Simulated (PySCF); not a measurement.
**Property calculation of BF3**

- system: BF3
- method: MP2/6-311G, RHF (PySCF 2.14.0)

The geometry comes from this level: GFN2-xTB.

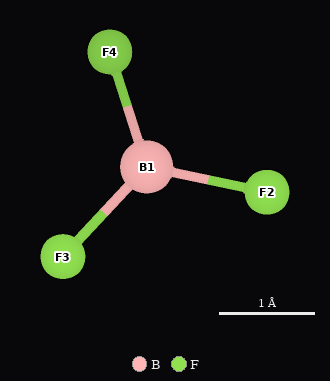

The structure (ball-and-stick view, seen at a tilt; atoms are numbered from 1 in the order of the input).

**Input file (run.py)**
```python
import numpy
from pyscf import gto, scf, mp, lo

molecule = gto.M(
    atom='''
B    0.000110   0.000040  -0.000210
F    1.300290  -0.027650   0.013460
F   -0.626240   1.139760  -0.017260
F   -0.674160  -1.112140   0.004010
''',
    verbose=4,
    cart=True,
    charge=0,
    spin=0,
    max_memory=1860,
    basis='6-311g',
)

mf = scf.RHF(molecule)
mf.kernel()

pt = mp.MP2(mf).run()
e_tot = pt.e_tot
print('E(%s) = %.9f' % ('MP2', e_tot))
dip = mf.dip_moment()
pop, q = mf.mulliken_pop()
quad = mf.quad_moment()
occ = mf.mo_coeff[:, mf.mo_occ > 0]
iaos = lo.vec_lowdin(lo.iao.iao(molecule, occ), mf.get_ovlp())
c = iaos.T @ mf.get_ovlp() @ occ
pop_iao, q_iao = scf.hf.mulliken_pop(lo.iao.reference_mol(molecule), (c * mf.mo_occ[mf.mo_occ > 0]) @ c.T, numpy.eye(c.shape[0]), verbose=0)
print('IAO charges', numpy.round(q_iao, 4))
dm_corr = pt.make_rdm1(ao_repr=True)
dip_corr = mf.dip_moment(molecule, dm_corr)
```

Run on 1 thread of Arm Neoverse V1, 24 GiB of memory available, shared host.

Launch command:
```bash
OMP_NUM_THREADS=1 python run.py
```

**Output**
```
PySCF version 2.14.0

[INPUT] num. atoms = 4
[INPUT] num. electrons = 32
[INPUT] charge = 0
[INPUT] spin (= nelec alpha-beta = 2S) = 0
[INPUT] symmetry False subgroup None
[INPUT] Mole.unit = angstrom
[INPUT] Cartesian GTO integrals (6d 10f)
[INPUT] Symbol           X                Y                Z      unit          X                Y                Z       unit  Magmom
[INPUT]  1 B      0.000110000000   0.000040000000  -0.000210000000 AA    0.000207869874   0.000075589045  -0.000396842486 Bohr   0.0
[INPUT]  2 F      1.300290000000  -0.027650000000   0.013460000000 AA    2.457191982511  -0.052250927344   0.025435713637 Bohr   0.0
[INPUT]  3 F     -0.626240000000   1.139760000000  -0.017260000000 AA   -1.183422088248   2.153834247734  -0.032616672910 Bohr   0.0
[INPUT]  4 F     -0.674160000000  -1.112140000000   0.004010000000 AA   -1.273977764137  -2.101640012174   0.007577801760 Bohr   0.0

nuclear repulsion = 112.011174014384
number of shells = 28
number of NR pGTOs = 104
number of NR cGTOs = 52
basis = 6-311g
ecp = {}

******** <class 'pyscf.scf.hf.RHF'> ********
method = RHF
initial guess = minao
damping factor = 0
level_shift factor = 0
DIIS = <class 'pyscf.scf.diis.CDIIS'>
diis_start_cycle = 1
diis_space = 8
diis_damp = 0
SCF conv_tol = 1e-09
SCF conv_tol_grad = None
SCF max_cycles = 50
direct_scf = True
direct_scf_tol = 1e-13
Set gradient conv threshold to 3.16228e-05
Initial guess from minao.
init E= -323.712682734778
  HOMO = -0.637476301165805  LUMO = 0.107953967398213  gap/eV = 20.28419
cycle= 1 E= -323.103448214621  delta_E= 0.609  |g|= 0.646  |ddm|= 1.68
  HOMO = -0.630717790901635  LUMO = 0.125037007358749  gap/eV = 20.56514
cycle= 2 E= -323.173796431012  delta_E= -0.0703  |g|= 0.346  |ddm|= 0.633
  HOMO = -0.684358707451375  LUMO = 0.14405884877159  gap/eV = 22.54239
cycle= 3 E= -323.189329074685  delta_E= -0.0155  |g|= 0.0373  |ddm|= 0.172
  HOMO = -0.674691572247671  LUMO = 0.155849034569631  gap/eV = 22.60016
cycle= 4 E= -323.189638971974  delta_E= -0.00031  |g|= 0.00567  |ddm|= 0.0321
  HOMO = -0.67582321884198  LUMO = 0.154909775157902  gap/eV = 22.60540
cycle= 5 E= -323.189652997335  delta_E= -1.4e-05  |g|= 0.000868  |ddm|= 0.00844
  HOMO = -0.67603429671347  LUMO = 0.154905183483028  gap/eV = 22.61101
cycle= 6 E= -323.189653318758  delta_E= -3.21e-07  |g|= 0.000143  |ddm|= 0.00117
  HOMO = -0.676058073270641  LUMO = 0.154923195459255  gap/eV = 22.61215
cycle= 7 E= -323.189653327383  delta_E= -8.63e-09  |g|= 1.59e-05  |ddm|= 0.000176
  HOMO = -0.676059484816101  LUMO = 0.154924817887688  gap/eV = 22.61223
cycle= 8 E= -323.189653327492  delta_E= -1.09e-10  |g|= 2.8e-06  |ddm|= 2.42e-05
  HOMO = -0.676059435172087  LUMO = 0.154924969002529  gap/eV = 22.61224
Extra cycle  E= -323.189653327494  delta_E= -1.93e-12  |g|= 1.39e-06  |ddm|= 2.98e-06
converged SCF energy = -323.189653327494

******** <class 'pyscf.mp.mp2.RMP2'> ********
nocc = 16, nmo = 52
E(RMP2) = -323.713457961303  E_corr = -0.523804633809266
E(SCS-RMP2) = -323.703215665586  E_corr = -0.513562338091852
E_corr(same-spin) = -0.132696025937616
E_corr(oppo-spin) = -0.39110860787165
E(MP2) = -323.713457961
Dipole moment(X, Y, Z, Debye):  0.00126,  0.00041, -0.00188
 ** Mulliken pop  **
pop of  0  B 1s           1.13038
pop of  0  B 2s           0.86350
pop of  0  B 3s           0.56899
pop of  0  B 4s          -0.07288
pop of  0  B 2px          0.21188
pop of  0  B 2py          0.21184
pop of  0  B 2pz          0.06513
pop of  0  B 3px          0.24937
pop of  0  B 3py          0.24936
pop of  0  B 3pz          0.19205
pop of  0  B 4px          0.01366
pop of  0  B 4py          0.01368
pop of  0  B 4pz          0.05953
pop of  1  F 1s           1.07678
pop of  1  F 2s           0.91982
pop of  1  F 3s           1.07993
pop of  1  F 4s           0.90227
pop of  1  F 2px          0.34082
pop of  1  F 2py          0.41218
pop of  1  F 2pz          0.39133
pop of  1  F 3px          0.77769
pop of  1  F 3py          0.86235
pop of  1  F 3pz          0.82059
pop of  1  F 4px          0.50067
pop of  1  F 4py          0.64756
pop of  1  F 4pz          0.68248
pop of  2  F 1s           1.07678
pop of  2  F 2s           0.91982
pop of  2  F 3s           1.07993
pop of  2  F 4s           0.90227
pop of  2  F 2px          0.39564
pop of  2  F 2py          0.35737
pop of  2  F 2pz          0.39133
pop of  2  F 3px          0.84271
pop of  2  F 3py          0.79732
pop of  2  F 3pz          0.82058
pop of  2  F 4px          0.61356
pop of  2  F 4py          0.53472
pop of  2  F 4pz          0.68249
pop of  3  F 1s           1.07678
pop of  3  F 2s           0.91982
pop of  3  F 3s           1.07992
pop of  3  F 4s           0.90226
pop of  3  F 2px          0.39301
pop of  3  F 2py          0.35999
pop of  3  F 2pz          0.39134
pop of  3  F 3px          0.83960
pop of  3  F 3py          0.80042
pop of  3  F 3pz          0.82059
pop of  3  F 4px          0.60814
pop of  3  F 4py          0.54012
pop of  3  F 4pz          0.68252
 ** Mulliken atomic charges  **
charge of    0B =      1.24351
charge of    1F =     -0.41448
charge of    2F =     -0.41451
charge of    3F =     -0.41452
Traceless quadrupole moment (Debye*A):

IAO charges [ 1.0818 -0.3606 -0.3606 -0.3606]
Dipole moment(X, Y, Z, Debye):  0.00123,  0.00040, -0.00181
```

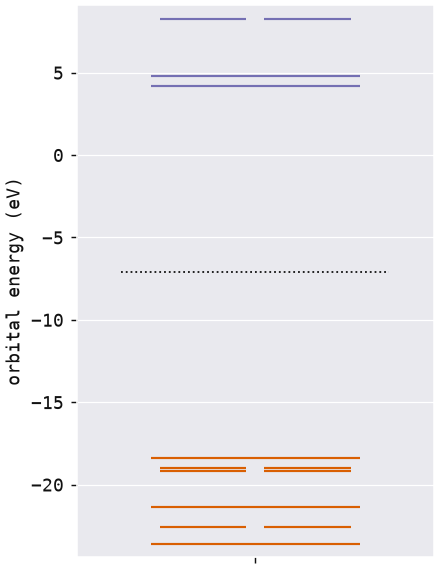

Orbital energies near the frontier (SCF reference); the dotted line parts filled from empty levels, and levels within 0.02 eV of each other stand side by side. Highest filled −18.40 eV, lowest empty 4.22 eV, 22.62 eV apart.

**Results in brief**

```json
{"quantity": "outcome", "value": "converged"}
{"quantity": "total energy", "value": "−323.713458 hartree"}
{"quantity": "SCF energy", "value": "−323.189653 hartree"}
{"quantity": "correlation energy", "value": "−0.523805 hartree"}
{"quantity": "basis functions", "value": "52"}
{"quantity": "HOMO of the SCF reference", "value": "−18.40 eV"}
{"quantity": "LUMO of the SCF reference", "value": "4.22 eV"}
{"quantity": "wall time", "value": "0.95 s"}
{"quantity": "peak memory", "value": "0.13 GiB"}
```
